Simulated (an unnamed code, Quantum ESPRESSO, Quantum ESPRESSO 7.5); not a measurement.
**Rh(100), 3 layers, 2×2 cell, Na on a bridge site: simulated STM images**

Wanted: constant-height and constant-current maps of Rh(100), 3 layers, 2×2 cell, Na on a bridge site.

Program: Quantum ESPRESSO 7.5. Level of theory: plane-wave DFT, PBEsol, GBRV ultrasoft pseudopotentials (geometry and cross-check by the unnamed code with PAW datasets; geometry under PBE). Results are calculated unless marked as measured.

## (1) The starting structure

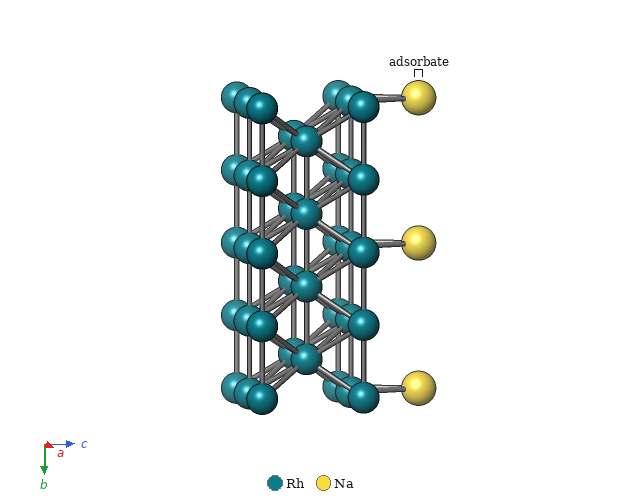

The cell as given, from the side, with the c axis across the page (rhodium blue, sodium yellow). 1×2×1 cells are drawn. Some periodic images of atoms are drawn too.

The cell holds 13 atoms: 12 Rh and 1 Na. Its edges and angles: a = 5.374 Å, b = 5.374 Å, c = 20.800 Å, α = 90.0°, β = 90.0°, γ = 90.0°. It derives from Rh. Vacuum lies along c.

## (2) Relaxation with the unnamed code

The geometry comes first, from a plane-wave PAW code, so that the later runs on this slab share one structure.

File input.yaml:

```yaml
crystal:
  lattice:
    - [5.374011537, 0.0, 0.0]
    - [0.0, 5.374011537, 0.0]
    - [0.0, 0.0, 20.8]
  atoms:
    - { symbol: Rh, position: [0.0, 0.0, 0.3605769231] }
    - { symbol: Rh, position: [0.0, 0.5, 0.3605769231] }
    - { symbol: Rh, position: [0.5, 0.0, 0.3605769231] }
    - { symbol: Rh, position: [0.5, 0.5, 0.3605769231] }
    - { symbol: Rh, position: [0.25, 0.25, 0.4519230769] }
    - { symbol: Rh, position: [0.25, 0.75, 0.4519230769] }
    - { symbol: Rh, position: [0.75, 0.25, 0.4519230769] }
    - { symbol: Rh, position: [0.75, 0.75, 0.4519230769] }
    - { symbol: Rh, position: [0.0, 0.0, 0.5432692308] }
    - { symbol: Rh, position: [0.0, 0.5, 0.5432692308] }
    - { symbol: Rh, position: [0.5, 0.0, 0.5432692308] }
    - { symbol: Rh, position: [0.5, 0.5, 0.5432692308] }
    - { symbol: Na, position: [0.25, 0.0, 0.6765160515] }
kpoints:
  mp_grid: { grid: [4, 4, 1] }
hamiltonian:
  xc: pbe
scf:
  occupations: { method: fermi_dirac, width: 0.05 }
  convergence: { dr2_threshold: 1.0e-08 }
relax:
  f_tol: 0.02
  constraints: [{ sites: [0, 1, 2, 3] }]
output:
  write_potential: true
  write_density: true
  volumetric_format: npy
```

On the command line:

```sh
$ dft run input.yaml --threads 8 --pin off --max-ram 16384MiB --backend cpu --events-out ev --progress --plain --runs-dir out
```

Numbers of over 12 decimals in the logs are rounded to 6 here.

Log:

```text
Engine: dft, aarch64-unknown-linux-gnu
Pseudopotentials: kind: paw
Pseudopotential: Rh, paw, valence charge 17, recommended cutoff 420 eV (normal), Rh.paw
Pseudopotential: Na, paw, valence charge 9, recommended cutoff 420 eV (normal), Na.paw
Functional definition: PBE
  parameter kappa = 0.804
  parameter beta = 0.066725
  exchange = pbe_x(kappa = kappa, mu = beta*pi^2/3)
  correlation = pbe_c(beta = beta)
Crystal: 13 atoms, lattice volume = 600.704 Å³
Basis set: ecut = 420 eV, 11653 PW (Γ), exchange–correlation on 72×72×288 points (8 copies of the dense FFT grid, shifted against one another)
Bands: 128, of which v1, the nominal top of the filled ones, is band 107 counted from 1 (106 counted from 0)
Symmetry: 4 space group operations
Space group: Pmm2 (ITA 25), of the structure as read, at distance tolerance 8.4e-5 Å
k-points: 9 of 16
Non-local potential: Rh, projectors of the file, l = 0: 3, l = 1: 2, l = 2: 2, l = 3: 1
Non-local potential: Na, projectors of the file, l = 0: 3, l = 1: 2, l = 2: 1
PAW form: soft (Blöchl's): semilocal exchange-correlation on the pseudo side does not see the compensation charge
PAW one-centre angular grid: Rh, 590 points (default); XC on 64 Gauss nodes
PAW one-centre angular grid: Na, 110 points (default); XC on 64 Gauss nodes
Initial density: superposition of atomic densities (neutral atoms: chi_scale 0, normalization atom), corrected by the library's trained network
Initial wavefunctions: pseudopotential atomic-orbital guess
Functional: x = pbe(κ = 0.804, μ = 0.219515), c = pbe(β = 0.066725)
SCF iter   1: F=—  HF=-78314.564197 eV  |F-HF|=—  |Δ(HF+E_count)|=         —  Δρ=3.42e-2  dr2=6.74e1  ethr=1.77e-3  ⟨swp⟩=7.1  Hψ=4484  notcnv=0  defer=20
preconditioner: auto → LDOS  [metal: Δε(μ)=0.032 eV  Ē_g=5.767 eV  σ=0.050 eV  W_gap=0.16  n_scr=110 (ndim 8)  ℏωp=16.2 eV  f_vac=0.615  D(μ)=17.78/eV (n_scr^D=110)  β→1.0]
SCF iter   2: F=—  HF=-78313.973817 eV  |F-HF|=—  |Δ(HF+E_count)|=   5.90e-1  Δρ=3.36e-2  dr2=3.41e1  ethr=1.77e-3  ⟨swp⟩=3.0  Hψ=1803  notcnv=0  defer=45
SCF iter   3: F=—  HF=-78313.492657 eV  |F-HF|=—  |Δ(HF+E_count)|=   4.81e-1  Δρ=1.57e-2  dr2=5.52e0  ethr=1.77e-3  ⟨swp⟩=2.0  Hψ=1192  notcnv=0  defer=45
SCF iter   4: F=—  HF=-78313.550438 eV  |F-HF|=—  |Δ(HF+E_count)|=   5.78e-2  Δρ=4.49e-3  dr2=5.17e-1  ethr=1.77e-3  ⟨swp⟩=2.3  Hψ=1384  notcnv=0  defer=44
SCF iter   5: F=—  HF=-78313.552852 eV  |F-HF|=—  |Δ(HF+E_count)|=   2.41e-3  Δρ=1.74e-3  dr2=9.46e-2  ethr=2.43e-4  ⟨swp⟩=2.1  Hψ=1271  notcnv=0  defer=41
SCF iter   6: F=—  HF=-78313.556037 eV  |F-HF|=—  |Δ(HF+E_count)|=   3.18e-3  Δρ=4.42e-4  dr2=1.17e-3  ethr=4.44e-5  ⟨swp⟩=2.2  Hψ=1312  notcnv=0  defer=42
SCF iter   7: F=—  HF=-78313.556360 eV  |F-HF|=—  |Δ(HF+E_count)|=   3.23e-4  Δρ=2.32e-4  dr2=2.84e-4  ethr=5.51e-7  ⟨swp⟩=2.4  Hψ=1800  notcnv=0  defer=42
SCF iter   8: F=—  HF=-78313.556411 eV  |F-HF|=—  |Δ(HF+E_count)|=   5.13e-5  Δρ=8.19e-5  dr2=5.81e-5  ethr=1.33e-7  ⟨swp⟩=2.4  Hψ=1965  notcnv=0  defer=42
SCF iter   9: F=—  HF=-78313.555800 eV  |F-HF|=—  |Δ(HF+E_count)|=   6.11e-4  Δρ=2.04e-5  dr2=3.49e-6  ethr=2.73e-8  ⟨swp⟩=2.1  Hψ=1594  notcnv=0  defer=42
SCF iter  10: F=—  HF=-78313.556506 eV  |F-HF|=—  |Δ(HF+E_count)|=   7.06e-4  Δρ=1.35e-5  dr2=1.85e-6  ethr=1.64e-9  ⟨swp⟩=2.1  Hψ=1703  notcnv=0  defer=42
SCF iter  11: F=—  HF=-78313.556506 eV  |F-HF|=—  |Δ(HF+E_count)|=   4.04e-7  Δρ=3.37e-6  dr2=1.83e-7  ethr=8.71e-10  ⟨swp⟩=2.0  Hψ=1613  notcnv=0  defer=42
SCF iter  12: F=—  HF=-78313.556506 eV  |F-HF|=—  |Δ(HF+E_count)|=   1.73e-7  Δρ=1.28e-6  dr2=1.26e-8  ethr=8.59e-11  ⟨swp⟩=2.1  Hψ=1659  notcnv=0  defer=42
SCF iter  13: F=-78313.556506 eV  HF=-78313.556506 eV  |F-HF|=7.42e-10  |Δ(HF+E_count)|=   1.84e-8  Δρ=5.82e-7  dr2=3.56e-9  ethr=4.69e-12  ⟨swp⟩=9.1  Hψ=7337  notcnv=0
SCF 1 converged in 13 iterations: F = -78313.556506 eV  dr2 = 3.56e-9
  greatest PAW one-centre occupation: 1.000 electrons in one spin orbital (limit 2), on the Rh atom at site 5 (counted from 0), in its partial waves of l = 0
relax step   1: F+E_penalty+E_count = -78313.55650634 eV  Δ(F+E_penalty+E_count) = +0.000e0 eV  max|allowed force component| = 6.594e-1 eV/Å  Δτ_max = 0.0000 Å  (13 SCF iters, accepted)
Initial density: handed on by an earlier stage of this run
Initial wavefunctions: those handed on with the density
iter 1 solved again at ethr=4.51e-4 eV; its pass at ethr=3.10e-3 eV (dr2=9.61e-1 eV) is discarded
SCF iter   1: F=—  HF=-78313.705443 eV  |F-HF|=—  |Δ(HF+E_count)|=         —  Δρ=7.20e-3  dr2=8.34e-1  ethr=4.51e-4  ⟨swp⟩=1.2  Hψ=3841  notcnv=0  defer=38
preconditioner: auto → LDOS  [metal: Δε(μ)=0.005 eV  Ē_g=5.864 eV  σ=0.050 eV  W_gap=0.02  n_scr=110 (ndim 8)  ℏωp=16.2 eV  f_vac=0.617  D(μ)=21.21/eV (n_scr^D=156)  β→1.0]
SCF iter   2: F=—  HF=-78313.690822 eV  |F-HF|=—  |Δ(HF+E_count)|=   1.46e-2  Δρ=6.11e-3  dr2=2.26e-1  ethr=3.91e-4  ⟨swp⟩=3.4  Hψ=1847  notcnv=0  defer=39
SCF iter   3: F=—  HF=-78313.674326 eV  |F-HF|=—  |Δ(HF+E_count)|=   1.65e-2  Δρ=1.41e-3  dr2=3.45e-2  ethr=1.06e-4  ⟨swp⟩=2.9  Hψ=1903  notcnv=0  defer=40
SCF iter   4: F=—  HF=-78313.674831 eV  |F-HF|=—  |Δ(HF+E_count)|=   5.06e-4  Δρ=3.28e-4  dr2=2.29e-3  ethr=1.62e-5  ⟨swp⟩=2.0  Hψ=1482  notcnv=0  defer=40
SCF iter   5: F=—  HF=-78313.675406 eV  |F-HF|=—  |Δ(HF+E_count)|=   5.75e-4  Δρ=1.33e-4  dr2=2.53e-4  ethr=1.07e-6  ⟨swp⟩=2.0  Hψ=1634  notcnv=0  defer=40
SCF iter   6: F=—  HF=-78313.675606 eV  |F-HF|=—  |Δ(HF+E_count)|=   1.99e-4  Δρ=6.31e-5  dr2=8.98e-5  ethr=1.19e-7  ⟨swp⟩=2.1  Hψ=1381  notcnv=0  defer=40
SCF iter   7: F=—  HF=-78313.675067 eV  |F-HF|=—  |Δ(HF+E_count)|=   5.39e-4  Δρ=1.70e-5  dr2=1.72e-6  ethr=4.22e-8  ⟨swp⟩=1.7  Hψ=1308  notcnv=0  defer=40
SCF iter   8: F=—  HF=-78313.675774 eV  |F-HF|=—  |Δ(HF+E_count)|=   7.07e-4  Δρ=5.98e-6  dr2=7.19e-7  ethr=8.09e-10  ⟨swp⟩=2.1  Hψ=1841  notcnv=0  defer=41
SCF iter   9: F=—  HF=-78313.675774 eV  |F-HF|=—  |Δ(HF+E_count)|=   4.16e-7  Δρ=2.41e-6  dr2=8.34e-8  ethr=3.37e-10  ⟨swp⟩=2.0  Hψ=1352  notcnv=0  defer=41
SCF iter  10: F=—  HF=-78313.675774 eV  |F-HF|=—  |Δ(HF+E_count)|=   5.16e-8  Δρ=1.24e-6  dr2=1.78e-8  ethr=3.92e-11  ⟨swp⟩=2.1  Hψ=1615  notcnv=0  defer=41
SCF iter  11: F=-78313.675774 eV  HF=-78313.675774 eV  |F-HF|=3.06e-10  |Δ(HF+E_count)|=   2.10e-8  Δρ=6.14e-7  dr2=4.49e-9  ethr=4.69e-12  ⟨swp⟩=9.0  Hψ=6837  notcnv=0
SCF 2 converged in 11 iterations: F = -78313.675774 eV  dr2 = 4.49e-9
  greatest PAW one-centre occupation: 1.000 electrons in one spin orbital (limit 2), on the Rh atom at site 7 (counted from 0), in its partial waves of l = 0
relax step   2: F+E_penalty+E_count = -78313.67577409 eV  Δ(F+E_penalty+E_count) = -1.193e-1 eV  max|allowed force component| = 5.156e-1 eV/Å  Δτ_max = 0.1957 Å  (11 SCF iters, accepted)
SCF iter   1: F=—  HF=-78313.736185 eV  |F-HF|=—  |Δ(HF+E_count)|=         —  Δρ=3.21e-3  dr2=3.49e-1  ethr=2.02e-3  ⟨swp⟩=4.1  Hψ=2107  notcnv=0  defer=40
preconditioner: auto → LDOS  [metal: Δε(μ)=0.005 eV  Ē_g=5.884 eV  σ=0.050 eV  W_gap=0.02  n_scr=110 (ndim 8)  ℏωp=16.2 eV  f_vac=0.620  D(μ)=21.17/eV (n_scr^D=156)  β→1.0]
SCF iter   2: F=—  HF=-78313.728394 eV  |F-HF|=—  |Δ(HF+E_count)|=   7.79e-3  Δρ=2.03e-3  dr2=2.41e-2  ethr=1.64e-4  ⟨swp⟩=3.1  Hψ=1550  notcnv=0  defer=55
SCF iter   3: F=—  HF=-78313.733222 eV  |F-HF|=—  |Δ(HF+E_count)|=   4.83e-3  Δρ=9.16e-4  dr2=1.91e-2  ethr=1.13e-5  ⟨swp⟩=2.7  Hψ=1808  notcnv=0  defer=55
SCF iter   4: F=—  HF=-78313.734347 eV  |F-HF|=—  |Δ(HF+E_count)|=   1.12e-3  Δρ=4.62e-4  dr2=5.79e-3  ethr=8.97e-6  ⟨swp⟩=2.1  Hψ=1246  notcnv=0  defer=55
SCF iter   5: F=—  HF=-78313.734335 eV  |F-HF|=—  |Δ(HF+E_count)|=   1.15e-5  Δρ=1.22e-4  dr2=2.76e-4  ethr=2.72e-6  ⟨swp⟩=1.0  Hψ=1095  notcnv=0  defer=55
SCF iter   6: F=—  HF=-78313.734437 eV  |F-HF|=—  |Δ(HF+E_count)|=   1.02e-4  Δρ=4.37e-5  dr2=2.88e-5  ethr=1.30e-7  ⟨swp⟩=2.1  Hψ=1543  notcnv=0  defer=55
SCF iter   7: F=—  HF=-78313.733885 eV  |F-HF|=—  |Δ(HF+E_count)|=   5.52e-4  Δρ=1.32e-5  dr2=2.38e-6  ethr=1.35e-8  ⟨swp⟩=2.1  Hψ=1584  notcnv=0  defer=55
SCF iter   8: F=—  HF=-78313.734566 eV  |F-HF|=—  |Δ(HF+E_count)|=   6.81e-4  Δρ=6.86e-6  dr2=5.30e-7  ethr=1.12e-9  ⟨swp⟩=2.0  Hψ=1645  notcnv=0  defer=50
SCF iter   9: F=—  HF=-78313.734567 eV  |F-HF|=—  |Δ(HF+E_count)|=   7.84e-7  Δρ=3.66e-6  dr2=1.76e-7  ethr=2.49e-10  ⟨swp⟩=2.1  Hψ=1589  notcnv=0  defer=50
SCF iter  10: F=—  HF=-78313.734567 eV  |F-HF|=—  |Δ(HF+E_count)|=   3.69e-7  Δρ=1.62e-6  dr2=3.83e-8  ethr=8.25e-11  ⟨swp⟩=2.2  Hψ=1471  notcnv=0  defer=50
SCF iter  11: F=-78313.734567 eV  HF=-78313.734567 eV  |F-HF|=1.03e-8  |Δ(HF+E_count)|=   1.40e-7  Δρ=5.19e-7  dr2=2.65e-9  ethr=4.69e-12  ⟨swp⟩=9.1  Hψ=6921  notcnv=0
SCF 3 converged in 11 iterations: F = -78313.734567 eV  dr2 = 2.65e-9
relax step   3: F+E_penalty+E_count = -78313.73456716 eV  Δ(F+E_penalty+E_count) = -5.879e-2 eV  max|allowed force component| = 4.987e-2 eV/Å  Δτ_max = 0.1949 Å  (11 SCF iters, accepted)
SCF iter   1: F=—  HF=-78313.734851 eV  |F-HF|=—  |Δ(HF+E_count)|=         —  Δρ=3.11e-4  dr2=1.74e-3  ethr=4.06e-6  ⟨swp⟩=2.4  Hψ=2071  notcnv=0  defer=47
preconditioner: auto → LDOS  [metal: Δε(μ)=0.003 eV  Ē_g=5.872 eV  σ=0.050 eV  W_gap=0.02  n_scr=110 (ndim 8)  ℏωp=16.2 eV  f_vac=0.621  D(μ)=21.27/eV (n_scr^D=156)  β→1.0]
SCF iter   2: F=—  HF=-78313.734674 eV  |F-HF|=—  |Δ(HF+E_count)|=   1.77e-4  Δρ=1.76e-4  dr2=1.95e-4  ethr=8.17e-7  ⟨swp⟩=1.9  Hψ=1468  notcnv=0  defer=47
SCF iter   3: F=—  HF=-78313.734804 eV  |F-HF|=—  |Δ(HF+E_count)|=   1.30e-4  Δρ=7.40e-5  dr2=1.06e-4  ethr=9.15e-8  ⟨swp⟩=2.0  Hψ=1722  notcnv=0  defer=47
SCF iter   4: F=—  HF=-78313.734804 eV  |F-HF|=—  |Δ(HF+E_count)|=   2.15e-7  Δρ=3.09e-5  dr2=1.70e-5  ethr=4.99e-8  ⟨swp⟩=1.1  Hψ=1106  notcnv=0  defer=47
SCF iter   5: F=—  HF=-78313.734937 eV  |F-HF|=—  |Δ(HF+E_count)|=   1.32e-4  Δρ=1.00e-5  dr2=1.93e-6  ethr=8.00e-9  ⟨swp⟩=1.6  Hψ=1262  notcnv=0  defer=47
SCF iter   6: F=—  HF=-78313.734938 eV  |F-HF|=—  |Δ(HF+E_count)|=   1.83e-6  Δρ=2.66e-6  dr2=7.46e-8  ethr=9.07e-10  ⟨swp⟩=1.9  Hψ=1389  notcnv=0  defer=47
SCF iter   7: F=-78313.734939 eV  HF=-78313.734939 eV  |F-HF|=2.67e-8  |Δ(HF+E_count)|=   1.61e-7  Δρ=9.24e-7  dr2=6.78e-9  ethr=4.69e-12  ⟨swp⟩=10.0  Hψ=7982  notcnv=0
SCF 4 converged in 7 iterations: F = -78313.734939 eV  dr2 = 6.78e-9
relax step   4: F+E_penalty+E_count = -78313.73493854 eV  Δ(F+E_penalty+E_count) = -3.714e-4 eV  max|allowed force component| = 1.473e-2 eV/Å  Δτ_max = 0.0082 Å  (7 SCF iters, accepted)
NSCF: frozen V_eff on 9 k-points
the band table was solved once a step of the walk had ended and its energy, with any forces and stress, was formed, with the checks that follow a solve (5554 applications of the Hamiltonian). They found nothing against the state; the energy, forces and stress were not computed again (output.eigenvalues in the input reference)
WARN: The output density's exchange-correlation potential varies sharply where the density is thin. Do not read a vacuum level from v_tot or v_xc, or from such a field of the output density. On a cell that repeats whose density bears no net charge and no dipole along the vacuum's axis use v_es (v_loc + v_h of the components); under efield.dipole_correction with no amplitude use v_es + v_field, which holds any externa [...]
SCF converged after 7 iterations
Free energy (F): -78313.734939 eV
Harris-Foulkes:  -78313.734939 eV  (|F-HF|=2.67e-8)
Internal energy: -78313.570404 eV  (E = F + TS)
E sigma→0 (E₀):  -78313.652671 eV
Entropy (-TS):   -0.164534 eV (-12.656 meV/atom)
Fermi energy:    3.858392 eV
--- Per-component energies (eV) ---
  E_band       = -4939.525424
  E_kinetic    = 6990.502950
  E_local      = -271220.110584  (includes V_loc(G=0)·N_el)
  E_nonlocal   = 4387.096531
  E_hartree    = 130790.950961
  E_xc         = -2689.194143
  E_vxc        = -3375.351440  (∫ρ·V_xc dr)
  E_paw        = -43312.689043  (= ΣΔE_a)
  E_vpaw       = -3303.573633  (= ΣTr[D̂ρ^β])
  E_aug_tail   = 0.010222  (compensation charges beyond the density's cutoff)
  E_ewald      = 96739.862700
  E_smearing   = -0.164534  (= −TS)
  E_closure    = -0.000000  (closes the sum)
  Σ components = -78313.734939   (vs F -78313.734939, Δ=0.00e0)
--- Forces (eV/Å), atoms counted from 1 ---
  atom   1  Rh     0.01694286     0.00000000     0.06761112
  atom   2  Rh     0.02001330     0.00000000    -0.06099473
  atom   3  Rh    -0.01694286     0.00000000     0.06761112
  atom   4  Rh    -0.02001330     0.00000000    -0.06099473
  atom   5  Rh     0.00000000    -0.00062237     0.00205000
  atom   6  Rh     0.00000000     0.00062237     0.00205000
  atom   7  Rh    -0.00000000     0.00289256    -0.01472993
  atom   8  Rh    -0.00000000    -0.00289256    -0.01472993
  atom   9  Rh    -0.01376259     0.00000000     0.00057492
  atom  10  Rh     0.00125698     0.00000000     0.00188968
  atom  11  Rh     0.01376259     0.00000000     0.00057492
  atom  12  Rh    -0.00125698     0.00000000     0.00188968
  atom  13  Na     0.00000000     0.00000000     0.00720071
  max |Σ_I F_I| component: 2.85e-6 eV/Å
--- Band table (eV; the first three rows and the last of 9) ---
  k-point 0: bands = [... 103 lower, 4.1207, 4.1480, 4.1511, 4.1568, 4.3958, 4.3989, 4.5295, 4.5406, ... 17 higher]
  k-point 1: bands = [... 103 lower, 3.7661, 3.8566, 3.9613, 4.1348, 4.3115, 4.3144, 4.3210, 4.3410, ... 17 higher]
  k-point 2: bands = [... 103 lower, 3.3428, 3.3575, 3.4033, 3.8376, 3.8873, 4.0294, 4.0503, 4.2140, ... 17 higher]
  k-point 8: bands = [... 103 lower, 2.9238, 3.0017, 3.0076, 3.0212, 3.0254, 3.5797, 3.6444, 3.6477, ... 17 higher]
--- Relaxed structure (4 steps of the walk, 4 accepted, 0 SCFs on fresh bases) ---
  F+E_penalty+E_count = -78313.73493854 eV   max|allowed force component| = 1.473e-2 eV/Å
  atoms:
    - { symbol: Rh, position: [0.0, 0.0, 0.360577] }
    - { symbol: Rh, position: [0.0, 0.500000, 0.360577] }
    - { symbol: Rh, position: [0.500000, 0.0, 0.360577] }
    - { symbol: Rh, position: [0.500000, 0.500000, 0.360577] }
    - { symbol: Rh, position: [0.250000, 0.250708, 0.450421] }
    - { symbol: Rh, position: [0.250000, 0.749292, 0.450421] }
    - { symbol: Rh, position: [0.750000, 0.251602, 0.450226] }
    - { symbol: Rh, position: [0.750000, 0.748398, 0.450226] }
    - { symbol: Rh, position: [-0.00220513, 0.0, 0.538252] }
    - { symbol: Rh, position: [0.000345428, 0.500000, 0.540844] }
    - { symbol: Rh, position: [0.502205, 0.0, 0.538252] }
    - { symbol: Rh, position: [0.499655, 0.500000, 0.540844] }
    - { symbol: Na, position: [0.250000, 0.0, 0.657341] }
```

It took 45 s on 8 threads of Arm Neoverse V1, shared host; peak memory 2.9 GiB; 5.3 min of CPU time.

Step by step:

```tsv
step	energy less that of the first step (eV)	largest force component (eV/Å)
1	0.0000	0.6594
2	-0.1193	0.5156
3	-0.1781	0.0499
4	-0.1784	0.0147
```

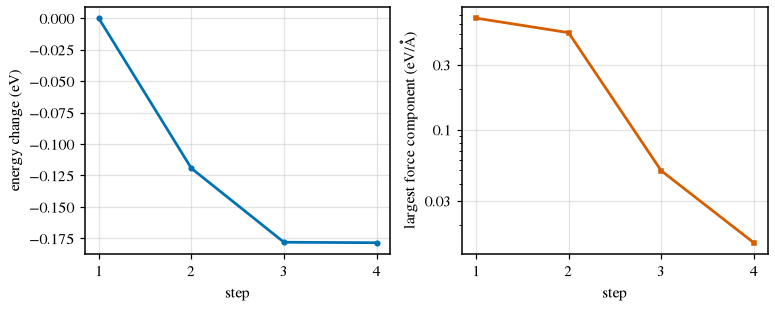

Energy and largest force along the relaxation.

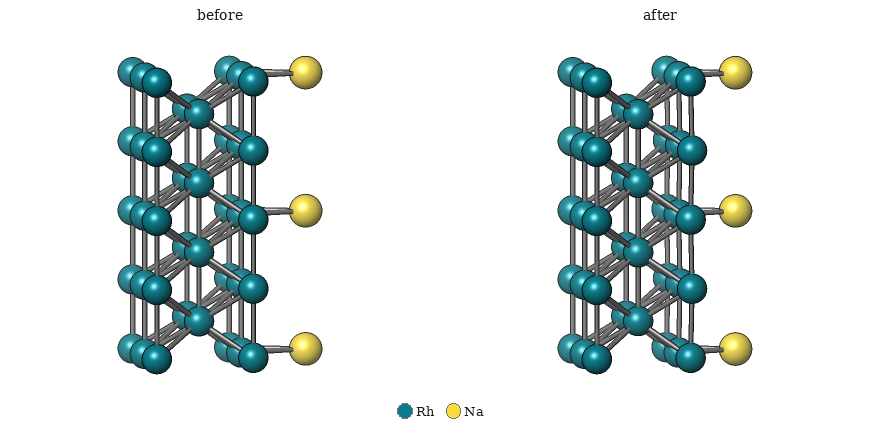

Before and after, at one scale.

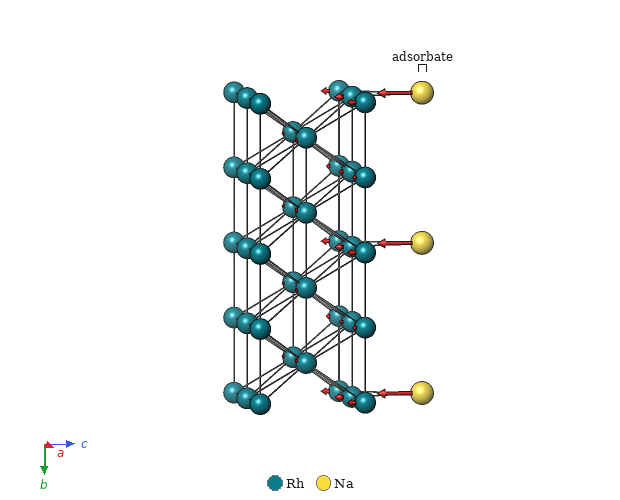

Displacements in the relaxation, exaggerated; the longest in the cell stands for 0.40 Å. 1×2×1 cells are drawn. Some periodic images of atoms are drawn too.

The atoms that moved most (Å):

```tsv
atom	dx	dy	dz	length
Na13	0.000	0.000	-0.399	0.399
Rh9	-0.012	0.000	-0.104	0.105
Rh11	0.012	0.000	-0.104	0.105
Rh12	-0.002	0.000	-0.050	0.050
Rh10	0.002	0.000	-0.050	0.050
Rh8	0.000	-0.009	-0.035	0.036
Rh7	0.000	0.009	-0.035	0.036
Rh6	0.000	-0.004	-0.031	0.031
```

The relaxation lowers the energy by 14 meV an atom. Held were the atoms numbered 1, 2, 3 and 4; the forces quoted are those on the free ones.

This step gave:

| Quantity | Value |
| --- | --- |
| free energy | -78313.7349 eV |
| energy at zero smearing | -78313.6527 eV |
| smearing term TS | 0.1645 eV |
| Fermi energy | 3.858 eV |
| symmetry operations | 4 |

(Part 1 of 5 ends here.)

[Logs are printed without paths, hosts, clocks, repeated set-up lines and the standing remarks that a program may print on its own settings, such as how far it seeks lower states.]

[Hosts, paths, dates, database ids (printed as entryN), source tags and the programs' standing remarks are cut or masked in the printed files.]

[Maps of the electrostatic potential energy from the unnamed code leave out the sawtooth potential of an applied field or a dipole correction, so their vacuum need not be flat; planar profiles and work functions include it.]
